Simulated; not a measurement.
## Single-point calculation of Ge

System: Ge (C2/m, 2 atoms in the cell).
Method: DFT, PBE, plane waves, PAW, no spin polarisation.

The structure was built on a prototype by a generator; it need not be a known phase. Figures and captions count atoms from 1; the log counts them from 0 in places.

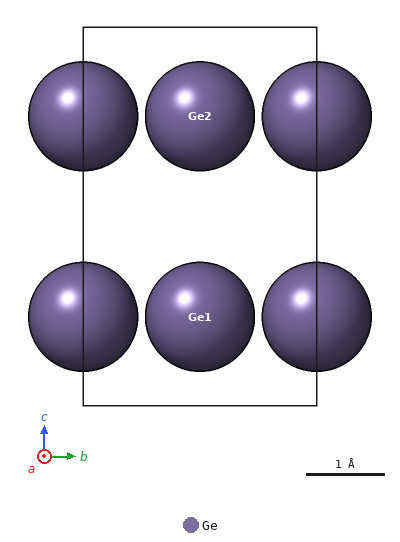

The input geometry (spheres-only view of the cell 2 times as large as that of the calculation, set on its symmetry axes, along the a axis; atoms are numbered from 1 in the order of the input). An atom can appear more than once, as a periodic image.

Input file:
```yaml
crystal:
  lattice:
    - [3.00316585, 0.0, 0.0]
    - [-1.501582925, 2.6008179178, 0.0]
    - [0.0, 0.0, 4.8651286769]
  atoms:
    - { symbol: Ge, position: [0.3133333333, 0.6566666667, 0.235] }
    - { symbol: Ge, position: [0.6866666667, 0.3433333333, 0.765] }
kpoints:
  mp_grid: { grid: [11, 11, 6] }
scf:
  occupations: { method: fermi_dirac, width: 0.05 }
  eigensolver: { kind: davidson }
hamiltonian:
  xc: pbe
  pseudopotentials: { kind: paw }
output:
  forces: true
  stress: true
  eigenvalues: true
  populations: true
  write_density: true
  write_potential: true
  elf: true
  volumetric_format: npy
basis:
  precision: f64
```

Launch command:
```bash
dft run input.yaml --threads 1 --pin off --max-ram 2048MiB --backend cpu --events-out ev --progress --plain --runs-dir out
```

Log:
```
Engine: dft, aarch64-unknown-linux-gnu
Pseudopotentials: kind: paw
Pseudopotential: Ge, paw, valence charge 14, recommended cutoff 420 eV (normal), Ge.paw
Functional definition: PBE
  parameter kappa = 0.804
  parameter beta = 0.06672455060314922
  exchange = pbe_x(kappa = kappa, mu = beta*pi^2/3)
  correlation = pbe_c(beta = beta)
Crystal: 2 atoms, lattice volume = 38.000 Å³
Basis set: ecut = 420 eV, 713 PW (Γ), exchange–correlation on 48×48×72 points (8 copies of the dense FFT grid, shifted against one another)
Bands: 18, of which v1, the nominal top of the filled ones, is band 14 counted from 1 (13 counted from 0)
Symmetry: 4 space group operations
Space group: C2/m (ITA 12), of the structure as read, at distance tolerance 3.4e-5 Å
k-points: 204 of 726
Non-local potential: Ge, projectors of the file, l = 0: 2, l = 1: 2, l = 2: 3, l = 3: 1
PAW form: soft (Blöchl's): semilocal exchange-correlation on the pseudo side does not see the compensation charge
PAW one-centre angular grid: Ge, 590 points (default); XC on 64 Gauss nodes
Initial density: superposition of atomic densities (neutral atoms: chi_scale 0, normalization atom), corrected by the library's trained network
Initial wavefunctions: pseudopotential atomic-orbital guess
Functional: x = pbe(κ = 0.804, μ = 0.2195149727645171), c = pbe(β = 0.06672455060314922)
SCF iter   1: F=—  HF=-8589.307532 eV  |F-HF|=—  |Δ(HF+E_count)|=         —  Δρ=1.62e-3  dr2=7.98e-4  ethr=1.77e-3  ⟨swp⟩=5.2  Hψ=13555  notcnv=0
preconditioner: auto → Kerker (q_TF=auto, 2.593 Å⁻¹)  [metal: Δε(μ)=0.014 eV  Ē_g=23.034 eV  σ=0.050 eV  W_gap=0.07  n_scr=10 (ndim 8)  ℏωp=31.9 eV  f_vac=0.000  D(μ)=0.95/eV (n_scr^D=2)]
SCF iter   2: F=—  HF=-8589.307800 eV  |F-HF|=—  |Δ(HF+E_count)|=   2.68e-4  Δρ=1.05e-3  dr2=3.71e-4  ethr=2.85e-6  ⟨swp⟩=3.0  Hψ=8931  notcnv=0  defer=1
iter 3 solved again at ethr=1.54e-8 eV; its pass at ethr=1.32e-6 eV (dr2=4.30e-6 eV) is discarded
SCF iter   3: F=—  HF=-8589.307824 eV  |F-HF|=—  |Δ(HF+E_count)|=   2.33e-5  Δρ=1.25e-4  dr2=4.48e-6  ethr=1.54e-8  ⟨swp⟩=3.0  Hψ=15276  notcnv=0
SCF iter   4: F=—  HF=-8589.307831 eV  |F-HF|=—  |Δ(HF+E_count)|=   7.47e-6  Δρ=5.97e-5  dr2=1.08e-6  ethr=1.54e-8  ⟨swp⟩=3.0  Hψ=9288  notcnv=0
SCF iter   5: F=—  HF=-8589.307831 eV  |F-HF|=—  |Δ(HF+E_count)|=   2.89e-7  Δρ=1.99e-5  dr2=1.00e-7  ethr=3.85e-9  ⟨swp⟩=3.0  Hψ=9375  notcnv=0
SCF iter   6: F=-8589.307831 eV  HF=-8589.307831 eV  |F-HF|=2.88e-9  |Δ(HF+E_count)|=   4.91e-8  Δρ=7.21e-6  dr2=1.56e-8  ethr=3.57e-10  ⟨swp⟩=3.0  Hψ=9306  notcnv=0
the search or the solves at the SCF's close seem to have found levels that the self-consistency loop had missed (the run counts 1). By its estimate they hold under 1e-12 electrons; where the run keeps them, the occupations were computed again with them
SCF 1 converged in 6 iterations: F = -8589.307831 eV  dr2 = 1.56e-8
  Residual-converged pass: ⟨swp⟩=5.0  Hψ=13102  notcnv=0  max |occ|·‖R‖ = 8.3e-9 eV (tolerance 1.0e-8 eV)  dr2=1.57e-8  dr2_onsite=7.31e-9  max |Δocc| = 2.1e-8
  greatest PAW one-centre occupation: 0.998 electrons in one spin orbital (limit 2), on the Ge atom at site 1 (counted from 0), in its partial waves of l = 2
SCF converged after 6 iterations
Free energy (F): -8589.307831 eV
Harris-Foulkes:  -8589.307831 eV  (|F-HF|=2.88e-9)
Internal energy: -8589.300319 eV  (E = F + TS)
E sigma→0 (E₀):  -8589.304075 eV
Entropy (-TS):   -0.007512 eV (-3.756 meV/atom)
Fermi energy:    10.992181 eV
--- Per-component energies (eV) ---
  E_band       = -228.776999
  E_kinetic    = 220.374022
  E_local      = -4283.262182  (includes V_loc(G=0)·N_el)
  E_nonlocal   = 829.881237
  E_hartree    = 1872.478698
  E_xc         = -151.296907
  E_vxc        = -129.145793  (∫ρ·V_xc dr)
  E_paw        = -4032.000906  (= ΣΔE_a)
  E_vpaw       = -611.579967  (= ΣTr[D̂ρ^β])
  E_aug_tail   = 0.000631  (compensation charges beyond the density's cutoff)
  E_ewald      = -3045.474913
  E_smearing   = -0.007512  (= −TS)
  E_closure    = -0.000000  (closes the sum)
  Σ components = -8589.307831   (vs F -8589.307831, Δ=0.00e0)
--- Forces (eV/Å), atoms counted from 1 ---
  atom   1  Ge     0.01018677     0.00588134     0.26355419
  atom   2  Ge    -0.01018677    -0.00588134    -0.26355419
  max |Σ_I F_I| component: 0.00e0 eV/Å
--- Stress (GPa, compression-positive) ---
        0.579033       0.164369       0.421384
        0.164369       0.389236       0.243286
        0.421384       0.243286       4.135965
  P = ⅓ Tr σ = 1.7014 GPa (17.014 kbar)
--- Band table (eV; the first three rows and the last of 204) ---
  k-point 0: bands = ["-13.7377", "-13.7320", "-13.7294", "-13.7274", "-13.7256", "-13.7189", "-13.7044", "-13.6877", "-13.6430", "-13.6289", "-2.1772", "3.2490", "5.5922", "17.4155", "17.7730", "19.2723", "19.7781", "20.3025"]
  k-point 1: bands = ["-13.7383", "-13.7330", "-13.7321", "-13.7292", "-13.7280", "-13.7177", "-13.6977", "-13.6826", "-13.6439", "-13.6319", "-2.0119", "2.1755", "7.0134", "17.5475", "17.8851", "18.5672", "19.2349", "19.6625"]
  k-point 2: bands = ["-13.7382", "-13.7366", "-13.7341", "-13.7317", "-13.7317", "-13.7178", "-13.6840", "-13.6720", "-13.6472", "-13.6398", "-1.5355", "0.7596", "9.4773", "15.5094", "17.9265", "18.1830", "19.0779", "19.2899"]
  k-point 203: bands = ["-13.7710", "-13.7452", "-13.7441", "-13.7342", "-13.7017", "-13.6641", "-13.6479", "-13.6420", "-13.6291", "-13.6279", "3.8759", "4.3311", "6.0747", "6.4991", "13.0012", "13.7923", "16.2323", "16.4056"]
--- Löwdin populations: 2 sites ---
  site symbol       q [e]
     0     Ge     13.9648
     1     Ge     13.9648
  spilling = 0.002512 (of n_electrons = 28.000000)
```

File populations.tsv:
```
# site	symbol	l	j	q
# orbitals = lowdin
# n_electrons = 28.000000
# spilling = 0.002512
0	Ge	0_4S	-	1.692548
0	Ge	1_4P	-	2.273885
0	Ge	2_3D	-	9.998396
1	Ge	0_4S	-	1.692548
1	Ge	1_4P	-	2.273885
1	Ge	2_3D	-	9.998396
```

File rho_z.tsv:
```
# z_ang	rho[e/angstrom^3]
# format = dft-planar-average/11
# lattice	3.003165850	0.000000000	0.000000000
# lattice	-1.501582925	2.600817918	0.000000000
# lattice	0.000000000	0.000000000	4.865128677
# sites	2
# site	32	-0.045047488	1.707870433	1.143305239
# site	32	1.546630413	0.892947485	3.721823438
0.000000	1.943140e-1
0.135142	2.016721e-1
0.270285	2.239746e-1
0.405427	2.701539e-1
0.540570	3.610457e-1
0.675712	5.592327e-1
0.810855	9.905490e-1
0.945997	1.698602e0
1.081140	2.322096e0
1.216282	2.289413e0
1.351425	1.633735e0
1.486567	9.392979e-1
1.621710	5.281637e-1
1.756852	3.374850e-1
1.891994	2.445584e-1
2.027137	1.922008e-1
2.162279	1.612854e-1
2.297422	1.435216e-1
2.432564	1.380297e-1
2.567707	1.435216e-1
2.702849	1.612854e-1
2.837992	1.922008e-1
2.973134	2.445584e-1
3.108277	3.374850e-1
3.243419	5.281637e-1
3.378562	9.392979e-1
3.513704	1.633735e0
3.648847	2.289413e0
3.783989	2.322096e0
3.919131	1.698602e0
4.054274	9.905490e-1
4.189416	5.592327e-1
4.324559	3.610457e-1
4.459701	2.701539e-1
4.594844	2.239746e-1
4.729986	2.016721e-1
```

File v_z.tsv:
```
# z_ang	v_es[eV]	v_tot[eV]
# format = dft-planar-average/11
# xc	pbe
# density_cutoff_ev	1680
# datasets	Ge=:simpson_from_first_knot:soft
# lattice	3.003165850	0.000000000	0.000000000
# lattice	-1.501582925	2.600817918	0.000000000
# lattice	0.000000000	0.000000000	4.865128677
# sites	2
# site	32	-0.045047488	1.707870433	1.143305239
# site	32	1.546630413	0.892947485	3.721823438
0.000000	1.062640e1	1.251160e0
0.135142	1.029151e1	8.372018e-1
0.270285	9.145274e0	-5.584166e-1
0.405427	7.229923e0	-2.854951e0
0.540570	5.031175e0	-5.570159e0
0.675712	2.953832e0	-8.284432e0
0.810855	1.165970e0	-1.065590e1
0.945997	-1.753247e-1	-1.239926e1
1.081140	-8.817550e-1	-1.329322e1
1.216282	-8.344727e-1	-1.322715e1
1.351425	-3.476798e-2	-1.219770e1
1.486567	1.397139e0	-1.031129e1
1.621710	3.278712e0	-7.778761e0
1.756852	5.468148e0	-4.867718e0
1.891994	7.803068e0	-1.898545e0
2.027137	9.880439e0	7.153654e-1
2.162279	1.126202e1	2.514952e0
2.297422	1.197709e1	3.475936e0
2.432564	1.220876e1	3.789695e0
2.567707	1.197709e1	3.475936e0
2.702849	1.126202e1	2.514952e0
2.837992	9.880439e0	7.153654e-1
2.973134	7.803068e0	-1.898545e0
3.108277	5.468148e0	-4.867718e0
3.243419	3.278712e0	-7.778761e0
3.378562	1.397139e0	-1.031129e1
3.513704	-3.476798e-2	-1.219770e1
3.648847	-8.344727e-1	-1.322715e1
3.783989	-8.817550e-1	-1.329322e1
3.919131	-1.753247e-1	-1.239926e1
4.054274	1.165970e0	-1.065590e1
4.189416	2.953832e0	-8.284432e0
4.324559	5.031175e0	-5.570159e0
4.459701	7.229923e0	-2.854951e0
4.594844	9.145274e0	-5.584166e-1
4.729986	1.029151e1	8.372018e-1
```

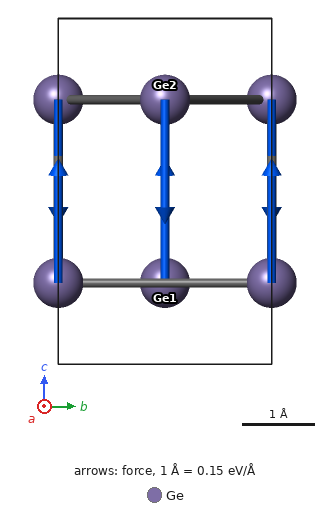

Forces on the atoms as blue arrows (ball-and-stick view of the cell 2 times as large as that of the calculation, set on its symmetry axes, along the a axis; atoms are numbered from 1 in the order of the input). The largest act on Ge1, Ge2 (0.26 eV/Å). The geometry is not a stationary point of this energy.

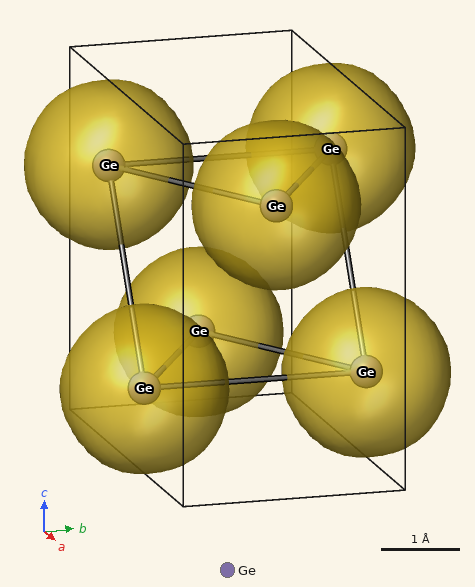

Isosurface of the valence electron density at 0.3 e/Å³ (yellow), seen slightly off an axis. Sticks mark near contacts. The outline is the cell set on symmetry axes. At this value the density breaks into separate islands; it holds about 85 % of the electrons treated as valence (semicore included). It is pinched off along the Ge–Ge (2.81 Å), Ge–Ge (2.90 Å), Ge–Ge (3.00 Å) and Ge–Ge (3.05 Å) contacts. On the grid the lowest density along these lines, outside the cores, is 0.26 e/Å³ (Ge–Ge, 2.81 Å), 0.22 e/Å³ (Ge–Ge, 2.90 Å), 0.18 e/Å³ (Ge–Ge, 3.00 Å) and 0.18 e/Å³ (Ge–Ge, 3.05 Å). The fields are those of the smooth PAW valence density.

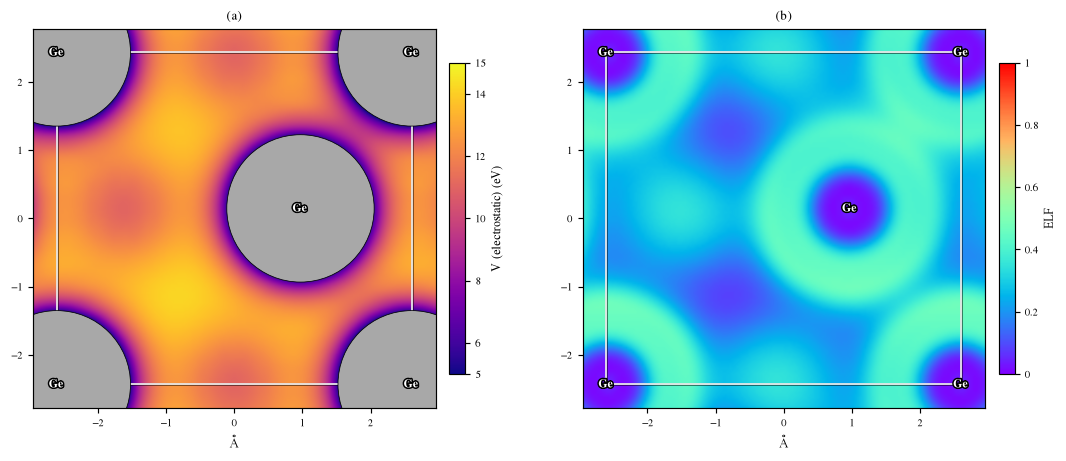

(a) electrostatic potential (local pseudopotential plus Hartree) felt by an electron; (b) ELF on the (010) plane of the conventional cell. Grey discs, where drawn, cover atomic cores. The section cuts through Ge sites. Outside the cores the potential energy rises away from the atoms and is highest about 2.1 Å from the nearest atoms; outside the discs it spans about 9 eV, and its zero is arbitrary.

Key numbers:

- outcome: converged
- space group (tolerance 0.01 Å): C2/m (12)
- electrons treated: 28
- free energy: −8589.3078 eV
- Fermi energy: 10.992 eV
- pressure: 1.70 GPa
- largest force (length of the vector): 0.264 eV/Å
- hardware: 1 thread of Arm Neoverse V1, 112 GiB of memory available, shared host
- wall time: 12 s
- peak memory: 0.35 GiB

Notes:

Settings chosen away from the usual ones: scf.eigensolver.kind = "davidson", basis.precision = "f64".
